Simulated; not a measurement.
# Layer-resolved density of states of five layers of 1T-ZrSSe

The density of states of five layers of 1T-ZrSSe, projected onto the atoms of each layer (PBE-D3(BJ), 12 × 12 k-points in the plane). Symbols along the top name the layers, the dashed line is the valence edge. The brightest or darkest 1 % of values share one colour.

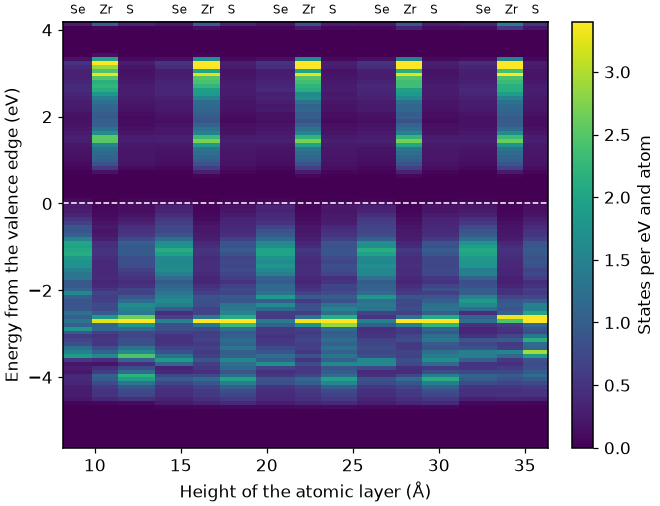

On this mesh of k-points the gap is 0.45 eV, and no layer has states in it. In the top 1 eV of the valence band the Se layer at 9.0 Å has the most states per atom (0.87 per eV), in the lowest 1 eV of the conduction band the Zr layers at 16.5, 22.4, 28.3 and 34.2 Å (0.94). Only some of the empty bands were computed, so the map stops below the last of them and may lack states near its top. The sheet is a model: the run doesn't tell whether it can be made.

Run time: 95 s on 4 threads of Arm Neoverse V2, shared host (SCF, bands and DOS, PBE-D3(BJ), ZrSeS, 15 atoms, k-mesh 12×12×1, cutoff 420 eV).
